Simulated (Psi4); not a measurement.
## CH₆FNSi: geometry relaxation (part 1 of 3)

System: CH₆FNSi, SMILES CN[SiH2]F.
Method: PBEh-3c/def2-mSVP, RKS (Psi4 1.11).

The run did not end well. The geometry comes from this level: MMFF94 from SMILES.

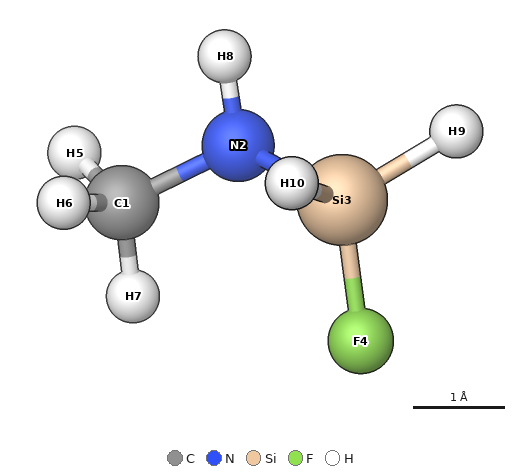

*The input geometry (ball-and-stick view, seen at a tilt; atoms are numbered from 1 in the order of the input).*

Bond lengths as drawn: C–H 1.09 to 1.10 Å, C–N 1.45 Å, F–Si 1.60 Å, H–N 1.02 Å, H–Si 1.48 Å and N–Si 1.70 Å.

## What the run reported

| quantity | value |
| --- | --- |
| outcome | not converged |
| hardware | 1 thread of Intel Xeon @ 2.50GHz (Skylake/Cascade Lake), 160 GiB of memory available, shared host |
| wall time | 68 s |
| peak memory | 0.73 GiB |

## Diagnosis

The run did not converge: “optking.exceptions.OptError: Maximum dynamic_level reached.” Its last values are not results.

## The input (ch6fnsi.py)
```python
import psi4
from rdkit import Chem
from rdkit.Chem import AllChem

psi4.set_memory(1600000000)
psi4.set_num_threads(1)
psi4.set_output_file('output.dat', False)

rd = Chem.AddHs(Chem.MolFromSmiles('CN[SiH2]F'))
AllChem.EmbedMolecule(rd, randomSeed=854)
AllChem.MMFFOptimizeMolecule(rd, maxIters=2000)
atoms = '\n'.join(Chem.MolToXYZBlock(rd).splitlines()[2:])
geom = psi4.geometry('0 1\n' + atoms + '')

psi4.set_options({
    'geom_maxiter': 60,
})

energy_value = psi4.optimize("pbeh-3c", molecule=geom)
print(f'pbeh-3c energy: {energy_value:.10f} Eh')
print(geom.to_string(dtype='xyz', units='Angstrom'))
```

Run as:
```bash
python ch6fnsi.py
```

## Log
```
Psi4 1.11 release

gradient() will perform analytic gradient computation.

   => Loading Basis Set <=

    Name: DEF2-MSVP
    Role: ORBITAL
    Keyword: BASIS

   => PBEH3C: Empirical Dispersion <=

        s6 =       1.000000
        s8 =       0.000000
        a1 =       0.486000
        a2 =       4.500000

         ---------------------------------------------------------
                                   SCF
                              RKS Reference
                        1 Threads,   1525 MiB Core
         ---------------------------------------------------------

  ==> Geometry <==

    Molecular point group: c1
    Full point group: C1

    Geometry (in Angstrom), charge = 0, multiplicity = 1:

       Center              X                  Y                   Z               Mass
    ------------   -----------------  -----------------  -----------------  -----------------
         C           -1.946941819313    -0.407224873067    -0.035053056276    12.000000000000
         N           -0.939631819313     0.635010126933    -0.135222056276    14.003074004430
         SI           0.690558180687     0.426749126933     0.294036943724    27.976926534650
         F            1.211377180687    -0.909872873067    -0.410760056276    18.998403162730
         H           -2.899422819313    -0.036036873067    -0.427508056276     1.007825032230
         H           -2.109400819313    -0.713119873067     1.004323943724     1.007825032230
         H           -1.674147819313    -1.289477873067    -0.624735056276     1.007825032230
         H           -1.280235819313     1.471535126933     0.328825943724     1.007825032230
         H            1.449272180687     1.608172126933    -0.169650056276     1.007825032230
         H            0.746176180687     0.290118126933     1.765751943724     1.007825032230

  Running in c1 symmetry.

  Rotational constants: A =      0.36900  B =      0.13303  C =      0.10633 [cm^-1]
  Rotational constants: A =  11062.21391  B =   3988.13938  C =   3187.64109 [MHz]
  Nuclear repulsion =  180.972976025311908

  Charge       = 0
  Multiplicity = 1
  Electrons    = 42
  Nalpha       = 21
  Nbeta        = 21

  ==> Algorithm <==

  SCF Algorithm Type is DF.
  DIIS enabled.
  MOM disabled.
  Fractional occupation disabled.
  Guess Type is SAD.
  Energy threshold   = 1.00e-08
  Density threshold  = 1.00e-08
  Integral threshold = 1.00e-12

  ==> Primary Basis <==

  Basis Set: DEF2-MSVP
    Blend: DEF2-MSVP
    Number of shells: 41
    Number of basis functions: 75
    Number of Cartesian functions: 79
    Spherical Harmonics?: true
    Max angular momentum: 2

  ==> DFT Potential <==

   => LibXC <=

    Version 7.1.2

   => Composite Functional: PBEH3C <=

    PBE Hybrid based 3C composite method with a small basis set, gCP and D3(BJ)

    Deriv               =              1
    GGA                 =           TRUE
    Meta                =          FALSE

    Exchange Hybrid     =           TRUE
    MP2 Hybrid          =          FALSE

   => Exchange Functionals <=

    0.5800     XC_GGA_X_PBE

   => Exact (HF) Exchange <=

    0.4200               HF

   => Correlation Functionals <=

    1.0000     XC_GGA_C_PBE

   => LibXC Density Thresholds  <==

    XC_GGA_C_PBE:  1.00E-12
    XC_GGA_X_PBE:  1.00E-15

   => Molecular Quadrature <=

    Radial Scheme          =       TREUTLER
    Pruning Scheme         =           NONE
    Nuclear Scheme         =       TREUTLER

    Blocking Scheme        =         OCTREE
    BS radius alpha        =              1
    Pruning alpha          =              1
    Radial Points          =             75
    Spherical Points       =            302
    Total Points           =         215398
    Total Blocks           =           1632
    Max Points             =            256
    Max Functions          =             72
    Weights Tolerance      =       1.00E-15

   => Loading Basis Set <=

    Name: (DEF2-MSVP AUX)
    Role: JKFIT
    Keyword: DF_BASIS_SCF

  ==> Integral Setup <==

  DFHelper Memory: AOs need 0.022 GiB; user supplied 0.740 GiB.
  SCF_SUBTYPE=INCORE selected. In-core MEM_DF algorithm will be used.
  Using in-core AOs.

  ==> MemDFJK: Density-Fitted J/K Matrices <==

    J tasked:                   Yes
    K tasked:                   Yes
    wK tasked:                   No
    Memory [MiB]:               758
    Algorithm:                 Core
    Schwarz Cutoff:           1E-12
    Mask sparsity (%):       1.4933
    Fitting Condition:        1E-10

   => Auxiliary Basis Set <=

  Basis Set: (DEF2-MSVP AUX)
    Blend: DEF2-UNIVERSAL-JKFIT
    Number of shells: 149
    Number of basis functions: 465
    Number of Cartesian functions: 550
    Spherical Harmonics?: true
    Max angular momentum: 4

  Cached 100.0% of DFT collocation blocks in 0.377 [GiB].

  Minimum eigenvalue in the overlap matrix is 1.2523683729E-02.
  Reciprocal condition number of the overlap matrix is 2.6156879804E-03.
    Using symmetric orthogonalization.

  ==> Pre-Iterations <==

  SCF Guess: Superposition of Atomic Densities via on-the-fly atomic UHF (no occupation information).

   -------------------------
    Irrep   Nso     Nmo
   -------------------------
     A         75      75
   -------------------------
    Total      75      75
   -------------------------

  ==> Iterations <==

                           Total Energy        Delta E     RMS |[F,P]|

   @DF-RKS iter SAD:  -484.47499745018763   -4.84475e+02   0.00000e+00
   @DF-RKS iter   1:  -484.92584352466224   -4.50846e-01   8.69988e-03 DIIS/ADIIS
   @DF-RKS iter   2:  -484.89839624647072    2.74473e-02   9.46973e-03 DIIS/ADIIS
   @DF-RKS iter   3:  -485.10983322018728   -2.11437e-01   6.07253e-04 DIIS/ADIIS
   @DF-RKS iter   4:  -485.11064303978230   -8.09820e-04   2.20587e-04 DIIS/ADIIS
   @DF-RKS iter   5:  -485.11076204729500   -1.19008e-04   5.86980e-05 DIIS
   @DF-RKS iter   6:  -485.11077067108977   -8.62379e-06   1.23399e-05 DIIS
   @DF-RKS iter   7:  -485.11077099658854   -3.25499e-07   4.79096e-06 DIIS
   @DF-RKS iter   8:  -485.11077104157977   -4.49912e-08   8.06300e-07 DIIS
   @DF-RKS iter   9:  -485.11077104342144   -1.84167e-09   1.12204e-07 DIIS
   @DF-RKS iter  10:  -485.11077104348271   -6.12772e-11   1.84390e-08 DIIS
   @DF-RKS iter  11:  -485.11077104348522   -2.50111e-12   3.19212e-09 DIIS
  Energy and wave function converged.

  ==> Post-Iterations <==

   Electrons on quadrature grid:
      Ntotal   =   42.0000136739 ; deviation = 1.367e-05

    Orbital Energies [Eh]
    ---------------------

    Doubly Occupied:

       1A    -66.781112     2A    -25.079395     3A    -14.614681
       4A    -10.462923     5A     -5.551000     6A     -3.844734
       7A     -3.841922     8A     -3.841155     9A     -1.298555
      10A     -0.978356    11A     -0.750601    12A     -0.618489
      13A     -0.548118    14A     -0.520654    15A     -0.511917
      16A     -0.495734    17A     -0.483041    18A     -0.452000
      19A     -0.406333    20A     -0.390893    21A     -0.288692

    Virtual:

      22A      0.066318    23A      0.100423    24A      0.142569
      25A      0.160771    26A      0.193538    27A      0.199190
      28A      0.230321    29A      0.235789    30A      0.246934
      31A      0.263243    32A      0.401591    33A      0.465984
      34A      0.491441    35A      0.507534    36A      0.520864
      37A      0.560467    38A      0.579492    39A      0.639910
      40A      0.695788    41A      0.722470    42A      0.793469
      43A      0.958130    44A      0.973013    45A      1.003872
      46A      1.027389    47A      1.053032    48A      1.074901
      49A      1.103073    50A      1.118607    51A      1.167819
      52A      1.211035    53A      1.282816    54A      1.302305
      55A      1.319983    56A      1.349565    57A      1.358014
      58A      1.498828    59A      1.527967    60A      1.592805
      61A      1.658730    62A      1.713326    63A      1.786482
      64A      2.045985    65A      2.062033    66A      2.095457
      67A      2.318368    68A      2.409055    69A      2.438872
      70A      2.529015    71A      2.711182    72A      2.947865
      73A     13.723124    74A     19.147847    75A     32.788990

    Final Occupation by Irrep:
              A
    DOCC [    21 ]
    NA   [    21 ]
    NB   [    21 ]

  @DF-RKS Final Energy:  -485.11077104348522

   => Energetics <=

    Nuclear Repulsion Energy =            180.9729760253119082
    One-Electron Energy =               -1029.8598123157419195
    Two-Electron Energy =                 390.5452630626580799
    DFT Exchange-Correlation Energy =     -26.7822419804362752
    Empirical Dispersion Energy =           0.0130441647229518
    VV10 Nonlocal Energy =                  0.0000000000000000
    Total Energy =                       -485.1107710434852152

Computation Completed

Properties will be evaluated at   0.000000,   0.000000,   0.000000 [a0]

Properties computed using the SCF density matrix

 Multipole Moments:

 ------------------------------------------------------------------------------------
     Multipole            Electronic (a.u.)      Nuclear  (a.u.)        Total (a.u.)
 ------------------------------------------------------------------------------------

 L = 1.  Multiply by 2.5417464519 to convert [e a0] to [Debye]
 Dipole X            :          6.0211502           -6.5320716           -0.5109214
 Dipole Y            :         -1.7253898            2.1137424            0.3883527
 Dipole Z            :         -1.6959234            2.1539337            0.4580103
 Magnitude           :                                                    0.7884364

 ------------------------------------------------------------------------------------

	total time  =          9 seconds =       0.15 minutes

         ------------------------------------------------------------
                                   SCF GRAD
         ------------------------------------------------------------

  ==> Geometry <==

    Molecular point group: c1
    Full point group: C1

    Geometry (in Angstrom), charge = 0, multiplicity = 1:

       Center              X                  Y                   Z               Mass
    ------------   -----------------  -----------------  -----------------  -----------------
         C           -1.946941819313    -0.407224873067    -0.035053056276    12.000000000000
         N           -0.939631819313     0.635010126933    -0.135222056276    14.003074004430
         SI           0.690558180687     0.426749126933     0.294036943724    27.976926534650
         F            1.211377180687    -0.909872873067    -0.410760056276    18.998403162730
         H           -2.899422819313    -0.036036873067    -0.427508056276     1.007825032230
         H           -2.109400819313    -0.713119873067     1.004323943724     1.007825032230
         H           -1.674147819313    -1.289477873067    -0.624735056276     1.007825032230
         H           -1.280235819313     1.471535126933     0.328825943724     1.007825032230
         H            1.449272180687     1.608172126933    -0.169650056276     1.007825032230
         H            0.746176180687     0.290118126933     1.765751943724     1.007825032230

  Nuclear repulsion =  180.972976025311908

  ==> Basis Set <==

  Basis Set: DEF2-MSVP
    Blend: DEF2-MSVP
    Number of shells: 41
    Number of basis functions: 75
    Number of Cartesian functions: 79
    Spherical Harmonics?: true
    Max angular momentum: 2

  ==> DFJKGrad: Density-Fitted SCF Gradients <==

    Gradient:                    1
    J tasked:                  Yes
    K tasked:                  Yes
    wK tasked:                  No
    Integrals threads:           1
    Memory [MiB]:             1144
    Schwarz Cutoff:          1E-12
    Fitting Condition:       1E-10

   => Auxiliary Basis Set <=

  Basis Set: (DEF2-MSVP AUX)
    Blend: DEF2-UNIVERSAL-JKFIT
    Number of shells: 149
    Number of basis functions: 465
    Number of Cartesian functions: 550
    Spherical Harmonics?: true
    Max angular momentum: 4

   => Molecular Quadrature <=

    Radial Scheme          =       TREUTLER
    Pruning Scheme         =           NONE
    Nuclear Scheme         =       TREUTLER

    Blocking Scheme        =         OCTREE
    BS radius alpha        =              1
    Pruning alpha          =              1
    Radial Points          =             75
    Spherical Points       =            302
    Total Points           =         215398
    Total Blocks           =           1632
    Max Points             =            256
    Max Functions          =             72
    Weights Tolerance      =       1.00E-15

  -Total Gradient:
     Atom            X                  Y                   Z
    ------   -----------------  -----------------  -----------------
       1       -0.000021037711    -0.001037133172    -0.001420121483
       2        0.015565816875    -0.008281368078     0.004436049965
       3        0.002811974705    -0.004248401185    -0.004944491226
       4       -0.007554606960     0.008902370528     0.002992578977
       5       -0.002438931154     0.002477073679    -0.000518744693
       6        0.002889567864     0.004845710031     0.001268109900
       7       -0.000663463261    -0.004735447784    -0.003096066461
       8        0.002053714898    -0.001314812419     0.006802332752
       9       -0.002631252882     0.000078014259    -0.001249296851
      10       -0.010260123670     0.003327400869    -0.004259611950

	total time  =          2 seconds =       0.03 minutes
```
